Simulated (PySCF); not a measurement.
# C₄H₆GeO: electronic excitations at several levels of theory, part 2 of 2

PySCF 2.14.0. Atoms count from 0.

## 9. TDDFT and polarisability: LC-wPBE/def2-SVPD

What the job is given:

```
{"job": {"kind": "uv", "xc": "LC-wPBE", "basis": "def2-SVPD", "ip": true}, "charge": 0, "multiplicity": 1}
C      0.199667    -1.620667    -1.316153
C      0.449341    -1.407941    -0.020198
C      0.900841    -1.840708     1.290144
C      0.480656    -0.589959     1.153764
O      0.253327     0.571445     1.708352
Ge    -0.423543     1.919453     0.670048
H     -0.199390    -0.823441    -1.946564
H      0.389713    -2.593166    -1.773632
H      1.295472    -2.644750     1.905517
H     -1.775455     1.438789     0.130072
H      0.595841     2.189619    -0.442728
H     -0.546733     3.070850     1.668820
```

With the program's defaults for keys left out, this is: TDDFT LC-wPBE/def2-SVPD, vertical, gas phase, core orbitals frozen in the response.

Standard output:

```text
coarse grid: 48152 points
cycle   1  E = -2307.1952517361  dE =  5.442e-01  |g| = 7.455e-01  |ddm| = 5.653e+00
cycle   2  E = -2307.2073656702  dE = -1.211e-02  |g| = 7.868e-01  |ddm| = 1.913e+00
cycle   3  E = -2307.3007830103  dE = -9.342e-02  |g| = 8.524e-02  |ddm| = 1.066e+00
cycle   4  E = -2307.3021264765  dE = -1.343e-03  |g| = 5.133e-02  |ddm| = 2.047e-01
cycle   5  E = -2307.3026644340  dE = -5.380e-04  |g| = 7.009e-03  |ddm| = 8.083e-02
cycle   6  E = -2307.3026841491  dE = -1.972e-05  |g| = 2.366e-03  |ddm| = 2.670e-02
cycle   7  E = -2307.3026866652  dE = -2.516e-06  |g| = 1.147e-03  |ddm| = 9.247e-03
final grid: 101312 points
cycle   8  E = -2307.3026160199  dE = -4.704e-07  |g| = 9.965e-04  |ddm| = 8.032e-03
cycle   9  E = -2307.3026161219  dE = -1.020e-07  |g| = 9.866e-04  |ddm| = 3.359e-03
cycle  10  E = -2307.3026163297  dE = -2.077e-07  |g| = 1.015e-04  |ddm| = 1.570e-03
cycle  11  E = -2307.3026163410  dE = -1.137e-08  |g| = 6.519e-05  |ddm| = 6.242e-04
cycle  12  E = -2307.3026163276  dE =  1.339e-08  |g| = 1.619e-05  |ddm| = 2.016e-04
cycle  13  E = -2307.3026163277  dE = -6.321e-11  |g| = 3.301e-06  |ddm| = 3.108e-05
converged SCF energy = -2307.3026163277

Static polarisability (au): isotropic 78.643, principal 57.586 84.883 93.461

Singlet excitations
state   eV       nm        f      main configurations
  1   5.4771    226.4   0.00288   H->L 0.43, H->L+1 0.37
  2   5.5130    224.9   0.07908   H->L+2 0.82, H->L+5 0.13
  3   6.2968    196.9   0.00251   H->L 0.43, H->L+1 0.27, H->L+3 0.15
  4   6.8765    180.3   0.01927   H->L+3 0.54, H->L+1 0.21
  5   6.8812    180.2   0.37996   H->L+8 0.42, H->L+5 0.39, H->L+13 0.13
  6   6.9887    177.4   0.00224   H->L+4 0.88
  7   7.0882    174.9   0.00005   H-1->L+2 0.72, H-1->L+5 0.15
  8   7.3866    167.9   0.00451   H->L+6 0.41, H->L+9 0.19, H->L+3 0.15
  9   7.7717    159.5   0.02302   H-1->L 0.54, H-1->L+1 0.21
 10   7.8410    158.1   0.00103   H->L+10 0.37, H->L+9 0.17, H->L+7 0.12

Triplet excitations (Tamm-Dancoff, eV): 3.7487 4.7609 5.3533 6.1886
Vertical ionisation energy (delta-SCF) = 7.6159 eV
```

Run time: 77 s. Hardware: 1 thread of Arm Neoverse V2, shared host; peak memory 0.93 GiB.

In short: HOMO -8.11 eV, LUMO 1.41 eV; lowest singlet 5.48 eV.

## 10. Ultraviolet spectrum: PBE0/6-31G*

Same as in step 9 but for these lines:

```diff
@@ -1,2 +1,2 @@
-{"job": {"kind": "uv", "xc": "LC-wPBE", "basis": "def2-SVPD", "ip": true}, "charge": 0, "multiplicity": 1}
+{"job": {"kind": "uv", "xc": "PBE0", "basis": "6-31G*"}, "charge": 0, "multiplicity": 1}
 C      0.199667    -1.620667    -1.316153
```

With the program's defaults for keys left out, this is: TDDFT PBE0/6-31G*, vertical, gas phase, core orbitals frozen in the response.

Standard output:

```text
coarse grid: 48152 points
cycle   1  E = -2307.2194372736  dE =  4.206e-01  |g| = 7.215e-01  |ddm| = 3.489e+00
cycle   2  E = -2307.1071044907  dE =  1.123e-01  |g| = 1.063e+00  |ddm| = 1.458e+00
cycle   3  E = -2307.3115333713  dE = -2.044e-01  |g| = 1.896e-01  |ddm| = 9.715e-01
cycle   4  E = -2307.3192256223  dE = -7.692e-03  |g| = 4.365e-02  |ddm| = 2.146e-01
cycle   5  E = -2307.3195601055  dE = -3.345e-04  |g| = 2.069e-02  |ddm| = 5.309e-02
cycle   6  E = -2307.3196641231  dE = -1.040e-04  |g| = 3.826e-03  |ddm| = 2.147e-02
cycle   7  E = -2307.3196668237  dE = -2.701e-06  |g| = 1.088e-03  |ddm| = 3.552e-03
final grid: 101312 points
cycle   8  E = -2307.3196820631  dE =  1.832e-07  |g| = 1.403e-03  |ddm| = 2.179e-03
cycle   9  E = -2307.3196815620  dE =  5.011e-07  |g| = 2.009e-03  |ddm| = 2.802e-03
cycle  10  E = -2307.3196825265  dE = -9.645e-07  |g| = 1.760e-04  |ddm| = 1.746e-03
cycle  11  E = -2307.3196825341  dE = -7.669e-09  |g| = 2.323e-05  |ddm| = 1.899e-04
cycle  12  E = -2307.3196825343  dE = -1.305e-10  |g| = 4.254e-06  |ddm| = 2.441e-05
converged SCF energy = -2307.3196825343

Static polarisability (au): isotropic 65.895, principal 39.110 74.493 84.083

Singlet excitations
state   eV       nm        f      main configurations
  1   3.8495    322.1   0.00008   H->L 0.99
  2   5.0665    244.7   0.05010   H->L+1 0.96
  3   5.8408    212.3   0.00019   H->L+2 0.98
  4   6.1678    201.0   0.00018   H->L+4 0.97
  5   6.4328    192.7   0.02455   H->L+3 0.78, H-1->L 0.18
  6   6.5368    189.7   0.01198   H-1->L 0.81, H->L+3 0.17
  7   7.0534    175.8   0.00088   H-1->L+1 0.95
  8   7.2070    172.0   0.00012   H-2->L 0.95
  9   7.4353    166.8   0.00009   H->L+7 0.75, H->L+6 0.14
 10   7.5162    165.0   0.38251   H->L+5 0.87

Triplet excitations (Tamm-Dancoff, eV): 3.6635 3.7976 4.8797 5.8021
```

Run time: 15 s. Hardware: 1 thread of Arm Neoverse V2, shared host; peak memory 0.62 GiB.

This run: HOMO -5.19 eV, LUMO -0.37 eV; lowest singlet 3.85 eV.

## 11. Excited states and response: PBE0/def2-SVP

Same as in step 10 but for these lines:

```diff
@@ -1,2 +1,2 @@
-{"job": {"kind": "uv", "xc": "PBE0", "basis": "6-31G*"}, "charge": 0, "multiplicity": 1}
+{"job": {"kind": "uv", "xc": "PBE0", "basis": "def2-SVP"}, "charge": 0, "multiplicity": 1}
 C      0.199667    -1.620667    -1.316153
```

Method: TDDFT PBE0/def2-SVP, vertical, gas phase, core orbitals frozen in the response.

Standard output:

```text
coarse grid: 48152 points
cycle   1  E = -2307.0910268638  dE =  3.592e-01  |g| = 7.092e-01  |ddm| = 3.779e+00
cycle   2  E = -2306.9776125128  dE =  1.134e-01  |g| = 1.053e+00  |ddm| = 1.551e+00
cycle   3  E = -2307.1799483271  dE = -2.023e-01  |g| = 1.843e-01  |ddm| = 1.017e+00
cycle   4  E = -2307.1871154677  dE = -7.167e-03  |g| = 4.457e-02  |ddm| = 2.092e-01
cycle   5  E = -2307.1874762974  dE = -3.608e-04  |g| = 2.053e-02  |ddm| = 5.882e-02
cycle   6  E = -2307.1875777410  dE = -1.014e-04  |g| = 3.558e-03  |ddm| = 2.270e-02
cycle   7  E = -2307.1875800635  dE = -2.323e-06  |g| = 1.132e-03  |ddm| = 3.960e-03
final grid: 101312 points
cycle   8  E = -2307.1875618413  dE =  2.121e-07  |g| = 1.474e-03  |ddm| = 2.717e-03
cycle   9  E = -2307.1875612797  dE =  5.616e-07  |g| = 2.113e-03  |ddm| = 3.351e-03
cycle  10  E = -2307.1875623587  dE = -1.079e-06  |g| = 1.810e-04  |ddm| = 2.066e-03
cycle  11  E = -2307.1875623671  dE = -8.408e-09  |g| = 2.326e-05  |ddm| = 1.991e-04
cycle  12  E = -2307.1875623673  dE = -1.351e-10  |g| = 3.740e-06  |ddm| = 2.559e-05
converged SCF energy = -2307.1875623673

Static polarisability (au): isotropic 70.234, principal 46.307 77.409 86.987

Singlet excitations
state   eV       nm        f      main configurations
  1   4.1533    298.5   0.00008   H->L 0.99
  2   4.9736    249.3   0.05178   H->L+1 0.96
  3   5.6942    217.7   0.00017   H->L+2 0.99
  4   5.9722    207.6   0.00082   H->L+3 0.99
  5   6.3729    194.5   0.04851   H->L+4 0.92
  6   6.7532    183.6   0.01039   H-1->L 0.96
  7   6.9249    179.0   0.00049   H-1->L+1 0.96
  8   7.1615    173.1   0.00007   H->L+6 0.89
  9   7.4474    166.5   0.00007   H-2->L 0.96
 10   7.4822    165.7   0.37719   H->L+5 0.87

Triplet excitations (Tamm-Dancoff, eV): 3.6178 4.0982 4.8219 5.6545
```

Run time: 18 s. Hardware: 1 thread of Arm Neoverse V2, shared host; peak memory 0.68 GiB.

In short: HOMO -5.44 eV, LUMO -0.30 eV; lowest singlet 4.15 eV.

## 12. TDDFT and polarisability: PBE0/def2-TZVP

Same as in step 11 but for these lines:

```diff
@@ -1,2 +1,2 @@
-{"job": {"kind": "uv", "xc": "PBE0", "basis": "def2-SVP"}, "charge": 0, "multiplicity": 1}
+{"job": {"kind": "uv", "xc": "PBE0", "basis": "def2-TZVP"}, "charge": 0, "multiplicity": 1}
 C      0.199667    -1.620667    -1.316153
```

Level: TDDFT PBE0/def2-TZVP, vertical, gas phase, core orbitals frozen in the response.

Standard output:

```text
coarse grid: 48152 points
cycle   1  E = -2307.5848695897  dE =  4.150e-01  |g| = 9.181e-01  |ddm| = 2.927e+00
cycle   2  E = -2307.4439935231  dE =  1.409e-01  |g| = 1.309e+00  |ddm| = 1.926e+00
cycle   3  E = -2307.6932757198  dE = -2.493e-01  |g| = 2.332e-01  |ddm| = 1.378e+00
cycle   4  E = -2307.7035306651  dE = -1.025e-02  |g| = 4.919e-02  |ddm| = 2.103e-01
cycle   5  E = -2307.7039009207  dE = -3.703e-04  |g| = 2.334e-02  |ddm| = 5.511e-02
cycle   6  E = -2307.7040258906  dE = -1.250e-04  |g| = 4.434e-03  |ddm| = 1.932e-02
cycle   7  E = -2307.7040293875  dE = -3.497e-06  |g| = 1.313e-03  |ddm| = 3.780e-03
final grid: 101312 points
cycle   8  E = -2307.7040301940  dE =  2.922e-07  |g| = 1.784e-03  |ddm| = 3.831e-03
cycle   9  E = -2307.7040293150  dE =  8.790e-07  |g| = 2.655e-03  |ddm| = 2.763e-03
cycle  10  E = -2307.7040309018  dE = -1.587e-06  |g| = 2.195e-04  |ddm| = 1.709e-03
cycle  11  E = -2307.7040309126  dE = -1.085e-08  |g| = 2.693e-05  |ddm| = 1.609e-04
cycle  12  E = -2307.7040309128  dE = -1.705e-10  |g| = 5.427e-06  |ddm| = 2.609e-05
converged SCF energy = -2307.7040309128

Static polarisability (au): isotropic 78.471, principal 55.753 85.477 94.184

Singlet excitations
state   eV       nm        f      main configurations
  1   4.0729    304.4   0.00049   H->L 0.99
  2   4.8277    256.8   0.04738   H->L+1 0.97
  3   5.2052    238.2   0.00001   H->L+2 0.99
  4   5.8109    213.4   0.00185   H->L+3 0.98
  5   6.1572    201.4   0.08176   H->L+4 0.96
  6   6.6366    186.8   0.00831   H-1->L 0.97
  7   6.7428    183.9   0.00064   H->L+6 0.92
  8   6.7953    182.5   0.00004   H-1->L+1 0.95
  9   6.9806    177.6   0.00226   H->L+7 0.95
 10   7.1081    174.4   0.33808   H->L+5 0.91

Triplet excitations (Tamm-Dancoff, eV): 3.5719 4.0184 4.7858 5.1735
```

Run time: 45 s. Hardware: 1 thread of Arm Neoverse V2, shared host; peak memory 0.94 GiB.

In short: HOMO -5.52 eV, LUMO -0.46 eV; lowest singlet 4.07 eV.

## 13. Run by run: electronic excitations

Excitations and ground-state properties, with basis size and wall time:

```
                run  lowest singlet (eV)  brightest (eV)      f  gap (eV)  α (Å³)  μ (D)  functions  time
      PBE/def2-SVPD                 3.10            5.10  0.023      3.09   12.38   2.47        189  89 s
    B3LYP/def2-SVPD                 3.74            5.69  0.045      4.50   12.10   2.44        189  52 s
     PBE0/def2-SVPD                 3.98            5.94  0.057      4.95   11.96   2.46        189  48 s
BHandHLYP/def2-SVPD                 4.61            7.16  0.194      6.57   11.70   2.44        189  53 s
CAM-B3LYP/def2-SVPD                 4.59            6.46  0.188      7.09   11.93   2.43        189  63 s
  wB97X-D/def2-SVPD                 4.79            6.62  0.265      8.46   11.94   2.46        189  60 s
  LC-wPBE/def2-SVPD                 5.48            6.88  0.380      9.52   11.65   2.43        189  77 s
        PBE0/6-31G*                 3.85            7.52  0.383      4.82    9.76   2.53        114  15 s
      PBE0/def2-SVP                 4.15            7.48  0.377      5.14   10.41   2.57        132  18 s
     PBE0/def2-TZVP                 4.07            7.11  0.338      5.06   11.63   2.52        239  45 s
```

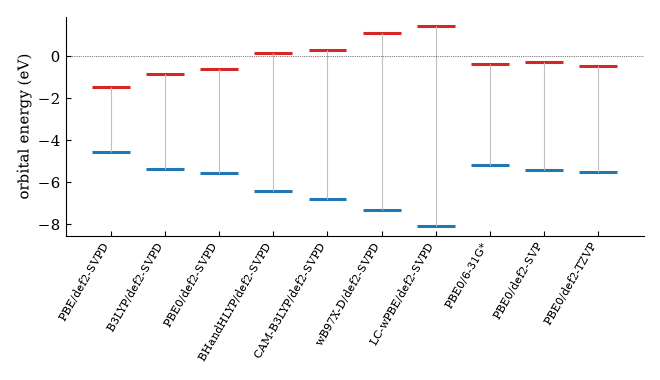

HOMO (blue) and LUMO (red) run by run.

## 14. What came out

What follows sums up all 2 parts.

```
                                quantity                                             value
                             point group                                                Cs
    rotational constants (main isotopes)                              5.35, 1.28, 1.05 GHz
          lowest singlet (PBE/def2-SVPD)                       3.10 eV (400 nm), f = 0.000
brightest single state of those computed                       state 5, 5.10 eV, f = 0.023
                          lowest triplet                                           3.07 eV
       vertical ionisation energy (ΔSCF)                                           7.56 eV
       vertical electron affinity (ΔSCF)  -0.69 eV (unbound: the value hangs on the basis)
             range of the lowest singlet                                   3.10 to 5.48 eV
```

**Reading.** Single values in the summary come from the first run of each kind that ended normally (PBE/def2-SVPD), which need not be the best level. The optimisation took 7 steps and gained 0.187 eV; among the close pairs (by a distance rule), Ge5–H10 changed most, from 1.485 to 1.533 Å. No frequency check was run at this level, so the end point may be a saddle. The first singlet state (HOMO→LUMO 1.00) lies at 3.10 eV and is dark; of the 10 states computed, the strongest absorption comes from state 5 at 5.10 eV. The lowest triplet lies 0.04 eV below the lowest singlet (triplets in Tamm-Dancoff, singlets in full TDDFT). ΔSCF puts the ionisation energy at 7.56 eV, 3.00 eV above −ε(HOMO). The lowest singlet runs from 3.10 eV (PBE/def2-SVPD) to 5.48 eV (LC-wPBE/def2-SVPD), while the orbital gap spans 3.09 to 9.52 eV. The lowest state need not be the same one in every run. The runs solved for a few states only, so the brightest column depends on that window.
